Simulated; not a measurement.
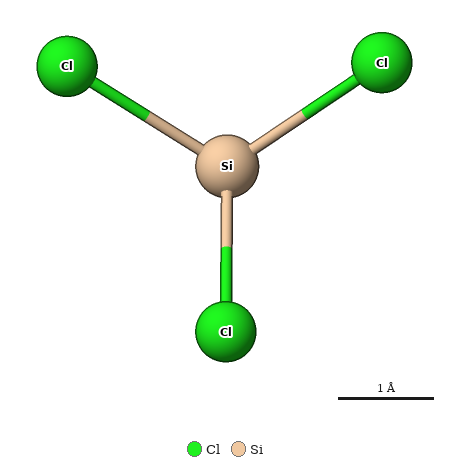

Fig. 1: The structure as given in the input (ball-and-stick view, seen at a tilt). Bond lengths as drawn: Cl–Si 2.03 Å.

**Geometry relaxation, with input and output: SiCl$_{3}$**

SiCl$_{3}$, multiplicity 2, computed with PBE0/def2-SVP, UKS.

**Input**
```yaml
basis:
  gaussian: {orbitals: def2-SVP}
crystal:
  periodic: [false, false, false]
  atoms:
    - symbol: Cl
      position_ang: [1.690930, -0.571430, 0.891880]
    - symbol: Si
      position_ang: [-0.081300, -0.012690, 0.075440]
    - symbol: Cl
      position_ang: [0.017700, 1.933700, -0.491290]
    - symbol: Cl
      position_ang: [-0.476020, -1.170520, -1.544190]
magnetization: {spin_polarized: true, initial_magnetization: 1}
hamiltonian: {xc: {name: PBE0}}
relax: {}
```

Launch command:
```bash
dft run molecule.yaml --threads 1 --pin off --max-ram 3480MiB --events-out events.jsonl --progress --plain --runs-dir runs
```

**Output**
```
The last accepted step is kept in runs//last_step.txt (removed where the run ends without a failure and the disk answers)
Functional definition: PBE0
  name "PBE0"
  parameter a = 0.25
  parameter kappa = 0.804
  parameter beta = 0.06672455060314922
  exchange = (1 - a)*pbe_x(kappa = kappa, mu = beta*pi^2/3) + a*exact_x
  correlation = pbe_c(beta = beta)
692 factors; integrals over basis functions are off by at most 1.4e-4 eV
mean field evaluation 1: about -45417.8905 eV, gradient 9.5e0 eV
mean field evaluation 2: about -45417.8266 eV, gradient 1.1e1 eV
mean field evaluation 4: about -45418.4332 eV, gradient 3.3e-1 eV
mean field evaluation 8: about -45418.4358 eV, gradient 5.6e-3 eV
mean field -45418.43580959 eV, -1669.0967302807 hartree, gradient 1.3e-5 eV, S^2 0.751809; 0 other end points of the search recorded, 0 dependent functions left out
the calculation of the forces begins
reference -45418.43582920 eV, -1669.0967310015 hartree; 33, 32 occupied and 39, 40 virtual orbitals, 692 factors
relax step   1: F+E_penalty+E_count = -45418.43580959 eV  Δ(F+E_penalty+E_count) = +0.000e0 eV  max|allowed force component| = 6.015e-1 eV/Å  Δτ_max = 0.0000 Å  (26 SCF iters, accepted)
these checks for a lower state are left out or cut short: starts, cluster_reference, orbital_swaps, neighbouring_geometries, increment
692 factors; integrals over basis functions are off by at most 1.2e-4 eV
mean field evaluation 16: about -45418.4465 eV, gradient 2.0e0 eV
mean field -45418.46313880 eV, -1669.0977346110 hartree, gradient 2.1e-5 eV, S^2 0.752033; 0 other end points of the search recorded, 0 dependent functions left out
the calculation of the forces begins
reference -45418.46315831 eV, -1669.0977353280 hartree; 33, 32 occupied and 39, 40 virtual orbitals, 692 factors
relax step   2: F+E_penalty+E_count = -45418.46313880 eV  Δ(F+E_penalty+E_count) = -2.733e-2 eV  max|allowed force component| = 8.294e-2 eV/Å  Δτ_max = 0.0300 Å  (26 SCF iters, accepted)
these checks for a lower state are left out or cut short: starts, cluster_reference, orbital_swaps, neighbouring_geometries, increment
692 factors; integrals over basis functions are off by at most 1.2e-4 eV
mean field -45418.46369796 eV, -1669.0977551596 hartree, gradient 1.8e-5 eV, S^2 0.752007; 0 other end points of the search recorded, 0 dependent functions left out
the calculation of the forces begins
reference -45418.46371749 eV, -1669.0977558773 hartree; 33, 32 occupied and 39, 40 virtual orbitals, 692 factors
relax step   3: F+E_penalty+E_count = -45418.46369796 eV  Δ(F+E_penalty+E_count) = -5.592e-4 eV  max|allowed force component| = 1.330e-2 eV/Å  Δτ_max = 0.0049 Å  (24 SCF iters, accepted)
these checks for a lower state are left out or cut short: starts, cluster_reference, orbital_swaps, neighbouring_geometries, increment
692 factors; integrals over basis functions are off by at most 1.2e-4 eV
mean field evaluation 32: about -45418.4637 eV, gradient 3.5e-5 eV
mean field -45418.46371299 eV, -1669.0977557119 hartree, gradient 3.5e-5 eV, S^2 0.752003; 0 other end points of the search recorded, 0 dependent functions left out
the calculation of the forces begins
reference -45418.46373251 eV, -1669.0977564295 hartree; 33, 32 occupied and 39, 40 virtual orbitals, 692 factors
relax step   4: F+E_penalty+E_count = -45418.46371299 eV  Δ(F+E_penalty+E_count) = -1.503e-5 eV  max|allowed force component| = 1.009e-3 eV/Å  Δτ_max = 0.0015 Å  (20 SCF iters, accepted)
```

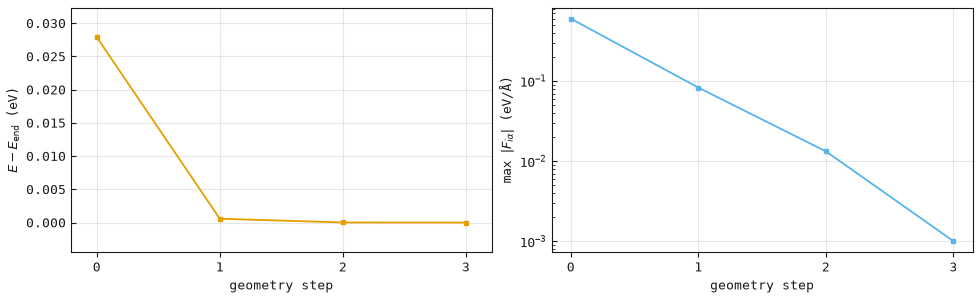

Fig. 2: Progress of the relaxation, step by step (the first geometry is step 0 here and step 1 in the log).

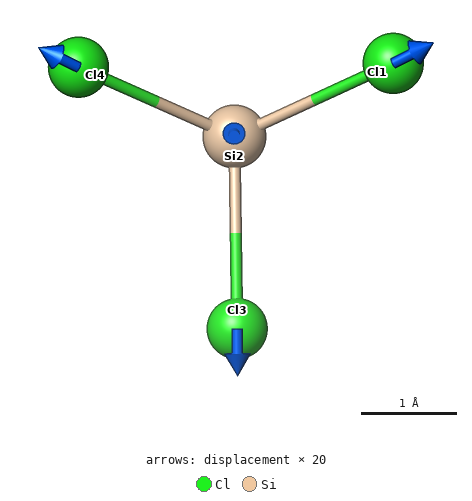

Fig. 3: The starting structure with the displacements as blue arrows, magnified 20 times (ball-and-stick view, seen at an oblique angle). The two geometries are laid on each other by the best rigid fit. The largest moves after the best rigid fit, 0.025 Å, are those of Cl1, Cl3 and Cl4. By element the largest moves are Cl 0.025 Å, Si 0.015 Å. Distances before and after: Cl1–Si2 2.030 → 2.060 Å. The energy falls by 0.028 eV in 3 geometry steps. The largest force component goes from 0.6 to 0.001 eV/Å. (Atoms are counted from 1 in the order of the input.)

```
692 factors; integrals over basis functions are off by at most 1.2e-4 eV
mean field -45418.46371299 eV, -1669.0977557119 hartree, gradient 3.5e-5 eV, S^2 0.752003; 1 other end points of the search recorded, 0 dependent functions left out
the calculation of the forces begins
reference -45418.46373251 eV, -1669.0977564295 hartree; 33, 32 occupied and 39, 40 virtual orbitals, 692 factors
Total energy: -45418.46373251 eV, -1669.0977564295 hartree
Atom 0 at     1.711178    -0.579153     0.905089 Å, force     0.000458    -0.000008    -0.000192 eV/Å
Atom 1 at    -0.092108    -0.014375     0.085469 Å, force    -0.001009    -0.000143     0.000933 eV/Å
Atom 2 at     0.016181     1.958620    -0.496067 Å, force     0.000299     0.000217    -0.000319 eV/Å
Atom 3 at    -0.483942    -1.186032    -1.562650 Å, force     0.000253    -0.000065    -0.000422 eV/Å
Dipole moment:    -0.114406    -0.017816     0.106149 e Å
```

**Trajectory as extended XYZ (Å, eV, eV/Å), 4 frames, from step=1 to step=4**
```
4
Properties=species:S:1:pos:R:3:forces:R:3 step=1 energy=-45418.43581
Cl    1.6909   -0.5714    0.8919    0.5534  -0.1710   0.2446
Si   -0.0813   -0.0127    0.0754   -0.4773  -0.0749   0.4430
Cl    0.0177    1.9337   -0.4913    0.0380   0.6015  -0.1817
Cl   -0.4760   -1.1705   -1.5442   -0.1141  -0.3556  -0.5058
4
Properties=species:S:1:pos:R:3:forces:R:3 step=2 energy=-45418.46314
Cl    1.7143   -0.5807    0.9081   -0.0723   0.0247  -0.0387
Si   -0.0922   -0.0144    0.0856    0.0517   0.0079  -0.0479
Cl    0.0153    1.9631   -0.4964   -0.0003  -0.0829   0.0207
Cl   -0.4860   -1.1890   -1.5655    0.0209   0.0504   0.0660
4
Properties=species:S:1:pos:R:3:forces:R:3 step=3 energy=-45418.46370
Cl    1.7113   -0.5790    0.9045   -0.0077   0.0009   0.0008
Si   -0.0932   -0.0145    0.0865    0.0133   0.0021  -0.0123
Cl    0.0166    1.9584   -0.4964   -0.0034  -0.0055   0.0044
Cl   -0.4834   -1.1858   -1.5628   -0.0022   0.0025   0.0071
4
Properties=species:S:1:pos:R:3:forces:R:3 step=4 energy=-45418.46371
Cl    1.7112   -0.5792    0.9051    0.0005   0.0000  -0.0002
Si   -0.0921   -0.0144    0.0855   -0.0010  -0.0001   0.0009
Cl    0.0162    1.9586   -0.4961    0.0003   0.0002  -0.0003
Cl   -0.4839   -1.1860   -1.5627    0.0003  -0.0001  -0.0004
```

**Summary**

- outcome: converged
- total energy: −1669.097756 hartree
- basis functions: 72
- largest force: 0.001 eV/Å
- ⟨S²⟩: 0.752
- SCF solution under orbital rotations: stable
- dipole moment: 0.75 D
- hardware: 1 thread of Arm Neoverse V2, 24 GiB of memory available, shared host
- wall time: 16 s
- peak memory: 0.2 GiB
